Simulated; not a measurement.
**Geometry relaxation, with input and output: ZrHS2 (part 1 of 3)**

System: ZrHS2 (slab, 4 atoms in the cell).
Method: DFT PBE+D3(BJ), scalar-relativistic, plane waves, PAW, PAW set soft_1, spin-polarised.

The input holds or restrains some coordinates. Forces given for the steps count only the free coordinates. Figures and captions count atoms from 1; the log counts them from 0 in places.

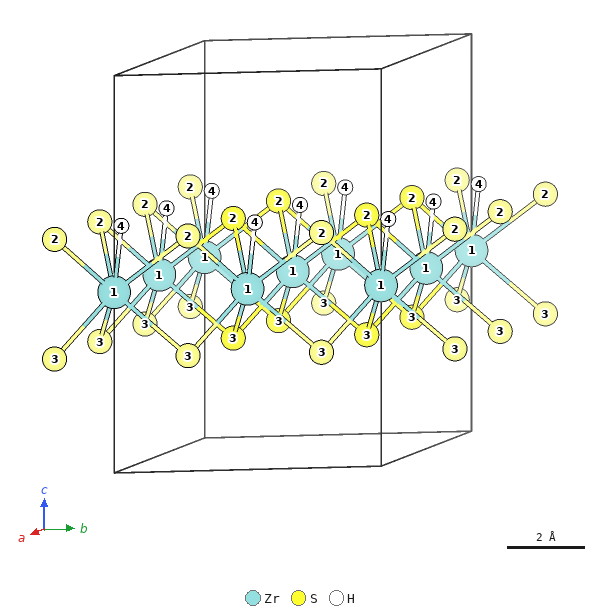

The structure as given in the input (ball-and-stick view of the 2 × 2 repeat of the cell, with the vacuum cut short, seen slightly off an axis; neighbours outside the cell are drawn fainter; atoms are numbered from 1 in the order of the input). An atom can appear more than once, as a periodic image.

**The input**
```yaml
crystal:
  lattice:
    - [3.5417235633, 0.0, 0.0]
    - [-1.7708617817, 3.067222579, 0.0]
    - [0.0, 0.0, 18.6514113636]
  atoms:
    - { symbol: Zr, position: [0.0, 0.0, 0.2989428292] }
    - { symbol: S, position: [0.3333333333, 0.6666666667, 0.3834246762] }
    - { symbol: S, position: [0.3333333333, 0.6666666667, 0.2144609822] }
    - { symbol: H, position: [0.3333333333, 1.1666666667, 0.4001621775], spin: 1.0 }
basis:
  ecutwfc: 420
kpoints:
  mp_grid: { grid: [9, 9, 1] }
hamiltonian:
  xc: pbe
  pseudopotentials: { kind: paw, paw: { folder: soft_1 } }
  dispersion: d3bj
scf:
  occupations: { method: gaussian, width: 0.05 }
output:
  forces: true
  eigenvalues: true
  populations: true
magnetization:
  spin_polarized: true
relax:
  adjacent_minimum: "off"
  f_tol: 0.025
  max_steps: 30
  constraints: [{ sites: [0, 2] }, { sites: [3], fix: xy }]
efield:
  axis: 3
  dipole_correction: true
  ramp_width: 0.04
```

Machine: 1 thread of Intel Xeon @ 2.70GHz, 189 GiB of memory available, shared host.

Launched with:
```bash
dft run input.yaml --threads 1 --pin off --max-ram 3072MiB --backend cpu --events-out ev --progress --plain --runs-dir out
```

**What the program printed**
```
Engine: dft, x86_64-unknown-linux-gnu
Pseudopotentials: kind: paw
Pseudopotential: Zr, paw, valence charge 12, recommended cutoff 420 eV (normal), [file]
Pseudopotential: S, paw, valence charge 6, recommended cutoff 420 eV (normal), [file]
Pseudopotential: H, paw, valence charge 1, recommended cutoff 420 eV (normal), [file]
Functional definition: PBE
  parameter kappa = 0.804
  parameter beta = 0.06672455060314922
  exchange = pbe_x(kappa = kappa, mu = beta*pi^2/3)
  correlation = pbe_c(beta = beta)
Crystal: 4 atoms, lattice volume = 202.615 Å³
Basis set: ecut = 420 eV, 3909 PW (Γ), exchange–correlation on 48×48×250 points (8 copies of the dense FFT grid, shifted against one another)
Bands: 17, of which v1, the nominal top of the filled ones, is band 13 counted from 1 (12 counted from 0)
Symmetry: 2 space group operations
k-points: 25 of 81 (time reversal used)
Non-local potential: Zr, projectors of the file, l = 0: 3, l = 1: 2, l = 2: 2, l = 3: 1
Non-local potential: S, projectors of the file, l = 0: 2, l = 1: 2, l = 2: 1
Non-local potential: H, projectors of the file, l = 0: 2, l = 1: 1
PAW form: soft (Blöchl's): semilocal exchange-correlation on the pseudo side does not see the compensation charge
PAW one-centre angular grid: Zr, 590 points (default); XC on 64 Gauss nodes
PAW one-centre angular grid: S, 110 points (default); XC on 64 Gauss nodes
PAW one-centre angular grid: H, 110 points (default); XC on 64 Gauss nodes
Initial density: superposition of atomic densities (neutral atoms: chi_scale 0, normalization atom)
Starting moments: Σ|m| = 1 μB on 1 of 4 sites
Initial wavefunctions: pseudopotential atomic-orbital guess
Functional: x = pbe(κ = 0.804, μ = 0.2195149727645171), c = pbe(β = 0.06672455060314922)
SCF iter   1: F=—  HF=-6007.808945 eV  |F-HF|=—  |Δ(HF+E_count)|=         —  Δρ=1.56e-2 (↑1.56e-2 ↓1.50e-2)  dr2=2.66e0  dr2_m=1.53e-1  M=0.458 μB ∫|m|=0.529 μB  β_m=0.30  ethr=3.10e-3  p=0.000 e·Å  D=3.81e-8 V/Å  ΔV_dip=-0.00 eV  dr2_dipole=2.29e-1  V_vac-E_F(+/−)=6.85/6.85 eV  ⟨swp⟩=10.1  Hψ=6530  notcnv=0
efield: sawtooth ramp at fractional position 0.7873 (placed from the atoms, in the widest stretch of the axis that holds none; the zero of the levels goes with the place), width 0.0400; the density the first Hamiltonian is built on has a dipole p = 0.000 e·Å; the dipole correction subtracts the counter field D = 3.81e-8 V/Å, which shifts the + side's vacuum level by -0.00 eV against the − side's; the planar-averaged density in the ramp window peaks in size at 1.2e-7 e/Å³
preconditioner: auto → LDOS  [metal: Δε(μ)=0.018 eV  Ē_g=8.802 eV  σ=0.050 eV  W_gap=0.20  n_scr=10 (ndim 8)  ℏωp=10.8 eV  f_vac=0.622  D(μ)=3.11/eV (n_scr^D=8)]
spin=Collinear: LDOS preconditioning applied to the charge; magnetization (m = ρ↑ − ρ↓) channel mixes plain (no charge-response kernel on spin).
SCF iter   2: F=—  HF=-6007.567292 eV  |F-HF|=—  |Δ(HF+E_count)|=   2.42e-1  Δρ=1.16e-2 (↑1.08e-2 ↓1.16e-2)  dr2=1.02e0  dr2_m=1.08e-1  M=0.433 μB ∫|m|=0.483 μB  β_m=0.30  ethr=3.10e-3  p=0.025 e·Å  D=2.21e-2 V/Å  ΔV_dip=-0.41 eV  dr2_dipole=9.45e-2  V_vac-E_F(+/−)=6.02/6.44 eV  ⟨swp⟩=2.5  Hψ=1773  notcnv=0  defer=12  κ⁻¹=1.0e0(r=1)
SCF iter   3: F=—  HF=-6007.501926 eV  |F-HF|=—  |Δ(HF+E_count)|=   6.54e-2  Δρ=8.67e-3 (↑6.84e-3 ↓8.67e-3)  dr2=2.53e-1  dr2_m=7.55e-2  M=0.419 μB ∫|m|=0.455 μB  β_m=0.30  ethr=3.10e-3  p=0.055 e·Å  D=4.96e-2 V/Å  ΔV_dip=-0.92 eV  dr2_dipole=1.23e-2  V_vac-E_F(+/−)=5.09/6.01 eV  ⟨swp⟩=2.1  Hψ=1369  notcnv=0  defer=12  κ⁻¹=1.3e-2(r=2)
SCF iter   4: F=—  HF=-6007.564197 eV  |F-HF|=—  |Δ(HF+E_count)|=   6.23e-2  Δρ=5.67e-3 (↑5.24e-3 ↓5.67e-3)  dr2=1.40e-2  dr2_m=5.15e-2  M=0.425 μB ∫|m|=0.452 μB  β_m=0.30  ethr=1.01e-3  p=0.071 e·Å  D=6.32e-2 V/Å  ΔV_dip=-1.18 eV  dr2_dipole=3.36e-4  V_vac-E_F(+/−)=4.85/6.03 eV  ⟨swp⟩=3.3  Hψ=1763  notcnv=0  defer=9  κ⁻¹=1.3e-3(r=3)
SCF iter   5: F=—  HF=-6007.611297 eV  |F-HF|=—  |Δ(HF+E_count)|=   4.71e-2  Δρ=4.69e-3 (↑4.10e-3 ↓4.69e-3)  dr2=8.11e-3  dr2_m=3.41e-2  M=0.436 μB ∫|m|=0.456 μB  β_m=0.30  ethr=5.62e-5  p=0.071 e·Å  D=6.35e-2 V/Å  ΔV_dip=-1.19 eV  dr2_dipole=6.84e-7  V_vac-E_F(+/−)=4.86/6.04 eV  ⟨swp⟩=2.0  Hψ=1432  notcnv=0  defer=9  κ⁻¹=1.0e-3(r=4)
SCF iter   6: F=—  HF=-6007.642013 eV  |F-HF|=—  |Δ(HF+E_count)|=   3.07e-2  Δρ=3.78e-3 (↑3.43e-3 ↓3.78e-3)  dr2=2.37e-3  dr2_m=2.37e-2  M=0.439 μB ∫|m|=0.456 μB  β_m=0.30  ethr=3.24e-5  p=0.069 e·Å  D=6.18e-2 V/Å  ΔV_dip=-1.15 eV  dr2_dipole=3.05e-5  V_vac-E_F(+/−)=4.94/6.09 eV  ⟨swp⟩=2.0  Hψ=1344  notcnv=0  defer=9  κ⁻¹=2.3e-4(r=5)
SCF iter   7: F=—  HF=-6007.662321 eV  |F-HF|=—  |Δ(HF+E_count)|=   2.03e-2  Δρ=3.07e-3 (↑3.07e-3 ↓3.06e-3)  dr2=1.88e-4  dr2_m=1.74e-2  M=0.428 μB ∫|m|=0.444 μB  β_m=0.30  ethr=9.50e-6  p=0.067 e·Å  D=6.03e-2 V/Å  ΔV_dip=-1.12 eV  dr2_dipole=7.44e-7  V_vac-E_F(+/−)=4.98/6.11 eV  ⟨swp⟩=2.2  Hψ=1333  notcnv=0  defer=9  κ⁻¹=9.3e-6(r=6)
SCF iter   8: F=—  HF=-6007.676481 eV  |F-HF|=—  |Δ(HF+E_count)|=   1.42e-2  Δρ=2.67e-3 (↑2.56e-3 ↓2.67e-3)  dr2=1.10e-4  dr2_m=1.27e-2  M=0.418 μB ∫|m|=0.433 μB  β_m=1.20  ethr=7.51e-7  p=0.067 e·Å  D=6.03e-2 V/Å  ΔV_dip=-1.12 eV  dr2_dipole=4.84e-7  V_vac-E_F(+/−)=4.99/6.11 eV  ⟨swp⟩=3.3  Hψ=2011  notcnv=0  defer=9
Mixer restart at iter 8: flushing history
spin-set hold released at iteration 8 (site moments contracting): the magnetisation degrees of freedom join the quasi-Newton model from the next iteration; the mixer history was flushed
SCF iter   9: F=—  HF=-6007.704156 eV  |F-HF|=—  |Δ(HF+E_count)|=   2.77e-2  Δρ=1.02e-3 (↑6.87e-4 ↓1.02e-3)  dr2=5.86e-4  dr2_m=1.32e-3  M=0.409 μB ∫|m|=0.423 μB  β_m=0.37  ethr=4.39e-7  p=0.068 e·Å  D=6.04e-2 V/Å  ΔV_dip=-1.13 eV  dr2_dipole=3.54e-5  V_vac-E_F(+/−)=4.98/6.10 eV  ⟨swp⟩=5.0  Hψ=2589  notcnv=0  defer=9
density mixer auto → msr1: a metal under ldos (density of states about μ 0.74 of a free-electron gas's, 10 screened modes)
SCF iter  10: F=—  HF=-6007.708037 eV  |F-HF|=—  |Δ(HF+E_count)|=   3.88e-3  Δρ=3.09e-4 (↑2.87e-4 ↓3.09e-4)  dr2=1.11e-4  dr2_m=1.43e-4  M=0.418 μB ∫|m|=0.437 μB  β_m=0.58  ethr=4.39e-7  p=0.067 e·Å  D=5.99e-2 V/Å  ΔV_dip=-1.12 eV  dr2_dipole=2.18e-8  V_vac-E_F(+/−)=4.98/6.09 eV  ⟨swp⟩=3.7  Hψ=2077  notcnv=0  defer=8
SCF iter  11: F=—  HF=-6007.709446 eV  |F-HF|=—  |Δ(HF+E_count)|=   1.41e-3  Δρ=2.00e-4 (↑1.28e-4 ↓2.00e-4)  dr2=8.59e-5  dr2_m=4.53e-5  M=0.421 μB ∫|m|=0.442 μB  β_m=0.73  ethr=4.39e-7  p=0.068 e·Å  D=6.07e-2 V/Å  ΔV_dip=-1.13 eV  dr2_dipole=1.12e-5  V_vac-E_F(+/−)=4.96/6.09 eV  ⟨swp⟩=2.0  Hψ=1368  notcnv=0  defer=8
SCF iter  12: F=—  HF=-6007.709719 eV  |F-HF|=—  |Δ(HF+E_count)|=   2.73e-4  Δρ=7.75e-5 (↑5.35e-5 ↓7.75e-5)  dr2=4.24e-6  dr2_m=7.66e-6  M=0.425 μB ∫|m|=0.450 μB  β_m=0.82  ethr=6.25e-8  p=0.068 e·Å  D=6.03e-2 V/Å  ΔV_dip=-1.13 eV  dr2_dipole=6.39e-8  V_vac-E_F(+/−)=4.97/6.09 eV  ⟨swp⟩=8.6  Hψ=5437  notcnv=0
SCF iter  13: F=—  HF=-6007.709747 eV  |F-HF|=—  |Δ(HF+E_count)|=   2.80e-5  Δρ=2.02e-5 (↑1.79e-5 ↓2.02e-5)  dr2=4.97e-7  dr2_m=6.26e-7  M=0.427 μB ∫|m|=0.453 μB  β_m=0.91  ethr=1.70e-8  p=0.068 e·Å  D=6.04e-2 V/Å  ΔV_dip=-1.13 eV  dr2_dipole=8.45e-8  V_vac-E_F(+/−)=4.97/6.10 eV  ⟨swp⟩=7.8  Hψ=4243  notcnv=0
SCF iter  14: F=—  HF=-6007.709750 eV  |F-HF|=—  |Δ(HF+E_count)|=   2.96e-6  Δρ=8.05e-6 (↑5.27e-6 ↓8.05e-6)  dr2=2.35e-7  dr2_m=6.16e-8  M=0.427 μB ∫|m|=0.455 μB  β_m=0.82  ethr=1.99e-9  p=0.068 e·Å  D=6.03e-2 V/Å  ΔV_dip=-1.13 eV  dr2_dipole=4.92e-8  V_vac-E_F(+/−)=4.97/6.10 eV  ⟨swp⟩=6.2  Hψ=3752  notcnv=0
SCF iter  15: F=—  HF=-6007.709750 eV  |F-HF|=—  |Δ(HF+E_count)|=   6.58e-8  Δρ=3.23e-6 (↑2.18e-6 ↓3.23e-6)  dr2=4.25e-8  dr2_m=1.17e-8  M=0.427 μB ∫|m|=0.455 μB  β_m=0.82  ethr=9.39e-10  p=0.068 e·Å  D=6.04e-2 V/Å  ΔV_dip=-1.13 eV  dr2_dipole=4.05e-9  V_vac-E_F(+/−)=4.97/6.10 eV  ⟨swp⟩=3.0  Hψ=2028  notcnv=0
SCF iter  16: F=-6007.709750 eV  HF=-6007.709750 eV  |F-HF|=7.28e-12  |Δ(HF+E_count)|=   1.86e-8  Δρ=1.18e-6 (↑8.30e-7 ↓1.18e-6)  dr2=3.97e-9  dr2_m=1.64e-9  M=0.427 μB ∫|m|=0.455 μB  ethr=1.70e-10  p=0.068 e·Å  D=6.04e-2 V/Å  ΔV_dip=-1.13 eV  dr2_dipole=9.30e-10  V_vac-E_F(+/−)=4.97/6.10 eV  ⟨swp⟩=2.6  Hψ=1605  notcnv=0
SCF 1 converged in 16 iterations: F = -6007.709750 eV  dr2 = 3.97e-9
  greatest PAW one-centre occupation: 0.997 electrons in one spin orbital (limit 2), on the Zr atom at site 0 (counted from 0), in its partial waves of l = 0
relax step   1: F+E_penalty+E_count = -6007.70974983 eV  Δ(F+E_penalty+E_count) = +0.000e0 eV  max|allowed force component| = 1.940e0 eV/Å  Δτ_max = 0.0000 Å  (16 SCF iters, dr2 threshold 1.56e-5 eV, accepted)
Initial density: handed on by an earlier stage of this run
Starting moments: Σ|m| = 1 μB on 1 of 4 sites; this step starts from the density that it was given
Initial wavefunctions: those handed on with the density
iter 1 solved again at ethr=5.07e-4 eV; its pass at ethr=3.10e-3 eV (dr2=1.27e-1 eV) is discarded
SCF iter   1: F=—  HF=-6007.903000 eV  |F-HF|=—  |Δ(HF+E_count)|=         —  Δρ=3.25e-3 (↑3.06e-3 ↓3.25e-3)  dr2=1.22e-1  dr2_m=6.03e-3  M=0.432 μB ∫|m|=0.479 μB  β_m=1.20  ethr=5.07e-4  p=0.068 e·Å  D=6.04e-2 V/Å  ΔV_dip=-1.13 eV  dr2_dipole=1.98e-2  V_vac-E_F(+/−)=4.85/5.98 eV  ⟨swp⟩=1.8  Hψ=4949  notcnv=0  defer=10
efield: sawtooth ramp at fractional position 0.7873 (handed on by an earlier solve), width 0.0400; the density the first Hamiltonian is built on has a dipole p = 0.068 e·Å; the dipole correction subtracts the counter field D = 6.04e-2 V/Å, which shifts the + side's vacuum level by -1.13 eV against the − side's; the planar-averaged density in the ramp window peaks in size at 1.7e-6 e/Å³
preconditioner: auto → none  [insulator: Δε(μ)=0.095 eV  Ē_g=8.230 eV  σ=0.050 eV  W_gap=0.73  n_scr=10 (ndim 8)  ℏωp=10.8 eV  f_vac=0.629  D(μ)=0.59/eV (n_scr^D=4)  ε∞_Penn≈2.7]
SCF iter   2: F=—  HF=-6007.938743 eV  |F-HF|=—  |Δ(HF+E_count)|=   3.57e-2  Δρ=2.37e-3 (↑2.37e-3 ↓2.16e-3)  dr2=2.98e-1  dr2_m=4.10e-4  M=0.488 μB ∫|m|=0.515 μB  β_m=0.20  ethr=4.87e-4  p=0.004 e·Å  D=3.92e-3 V/Å  ΔV_dip=-0.07 eV  dr2_dipole=8.27e-2  V_vac-E_F(+/−)=5.61/5.68 eV  ⟨swp⟩=3.9  Hψ=1654  notcnv=0  defer=10  recentre
preconditioner: auto → LDOS  [metal: Δε(μ)=0.027 eV  Ē_g=8.126 eV  σ=0.050 eV  W_gap=0.29  n_scr=10 (ndim 8)  ℏωp=10.8 eV  f_vac=0.629  D(μ)=1.46/eV (n_scr^D=6)]
spin=Collinear: LDOS preconditioning applied to the charge; magnetization (m = ρ↑ − ρ↓) channel mixes plain (no charge-response kernel on spin).
density mixer auto → msr1: a metal under ldos (density of states about μ 0.70 of a free-electron gas's, 10 screened modes)
SCF iter   3: F=—  HF=-6007.900613 eV  |F-HF|=—  |Δ(HF+E_count)|=   3.81e-2  Δρ=1.90e-3 (↑1.77e-3 ↓1.90e-3)  dr2=1.55e-2  dr2_m=1.81e-3  M=0.433 μB ∫|m|=0.479 μB  β_m=0.56  ethr=4.87e-4  p=0.044 e·Å  D=3.92e-2 V/Å  ΔV_dip=-0.73 eV  dr2_dipole=4.93e-5  V_vac-E_F(+/−)=5.14/5.87 eV  ⟨swp⟩=3.0  Hψ=1678  notcnv=0  defer=9
SCF iter   4: F=—  HF=-6007.903962 eV  |F-HF|=—  |Δ(HF+E_count)|=   3.35e-3  Δρ=3.77e-4 (↑3.77e-4 ↓3.49e-4)  dr2=1.45e-3  dr2_m=6.73e-5  M=0.432 μB ∫|m|=0.477 μB  β_m=0.48  ethr=6.19e-5  p=0.044 e·Å  D=3.97e-2 V/Å  ΔV_dip=-0.74 eV  dr2_dipole=7.19e-6  V_vac-E_F(+/−)=5.14/5.88 eV  ⟨swp⟩=2.0  Hψ=1425  notcnv=0  defer=9
SCF iter   5: F=—  HF=-6007.903659 eV  |F-HF|=—  |Δ(HF+E_count)|=   3.03e-4  Δρ=1.88e-4 (↑1.88e-4 ↓1.77e-4)  dr2=3.27e-4  dr2_m=2.51e-5  M=0.433 μB ∫|m|=0.477 μB  β_m=0.72  ethr=5.80e-6  p=0.042 e·Å  D=3.76e-2 V/Å  ΔV_dip=-0.70 eV  dr2_dipole=2.49e-5  V_vac-E_F(+/−)=5.18/5.88 eV  ⟨swp⟩=2.0  Hψ=1224  notcnv=0  defer=9
iter 6 did not close the SCF: its close was put off for a magnetic moment that had not settled (scf_convergence_deferred on its scf_iter line)
SCF iter   6: F=-6007.903682 eV  HF=-6007.903675 eV  |F-HF|=7.34e-6  |Δ(HF+E_count)|=   1.60e-5  Δρ=4.38e-5 (↑4.38e-5 ↓4.12e-5)  dr2=6.33e-6  dr2_m=1.36e-6  M=0.433 μB ∫|m|=0.477 μB  β_m=0.77  ethr=4.00e-7  p=0.042 e·Å  D=3.79e-2 V/Å  ΔV_dip=-0.71 eV  dr2_dipole=4.61e-8  V_vac-E_F(+/−)=5.18/5.89 eV  ⟨swp⟩=7.8  Hψ=5015  notcnv=0
iter 7 did not close the SCF: its close was put off for a magnetic moment that had not settled (scf_convergence_deferred on its scf_iter line)
SCF iter   7: F=-6007.903684 eV  HF=-6007.903684 eV  |F-HF|=5.16e-7  |Δ(HF+E_count)|=   8.93e-6  Δρ=1.26e-5 (↑1.22e-5 ↓1.26e-5)  dr2=7.96e-7  dr2_m=9.76e-8  M=0.433 μB ∫|m|=0.477 μB  β_m=0.75  ethr=2.53e-8  p=0.042 e·Å  D=3.78e-2 V/Å  ΔV_dip=-0.71 eV  dr2_dipole=2.21e-8  V_vac-E_F(+/−)=5.18/5.89 eV  ⟨swp⟩=3.0  Hψ=3398  notcnv=0
SCF iter   8: F=-6007.903685 eV  HF=-6007.903685 eV  |F-HF|=1.25e-7  |Δ(HF+E_count)|=   7.84e-7  Δρ=4.14e-6 (↑3.89e-6 ↓4.14e-6)  dr2=5.55e-8  dr2_m=1.41e-8  M=0.433 μB ∫|m|=0.477 μB  ethr=3.19e-9  p=0.042 e·Å  D=3.78e-2 V/Å  ΔV_dip=-0.71 eV  dr2_dipole=2.70e-10  V_vac-E_F(+/−)=5.18/5.89 eV  ⟨swp⟩=1.2  Hψ=2559  notcnv=0
SCF 2 converged in 8 iterations: F = -6007.903685 eV  dr2 = 5.55e-8
relax step   2: F+E_penalty+E_count = -6007.90368467 eV  Δ(F+E_penalty+E_count) = -1.939e-1 eV  max|allowed force component| = 1.277e-1 eV/Å  Δτ_max = 0.1941 Å  (8 SCF iters, dr2 threshold 1.00e-4 eV, accepted)
```

Time and hardware: the PBE+D3(BJ) relaxation behind this (4 atoms in its input) took 1.7 min of wall time on one thread of Intel Xeon at 2.7 GHz. The machine was shared, and the program was a development build.
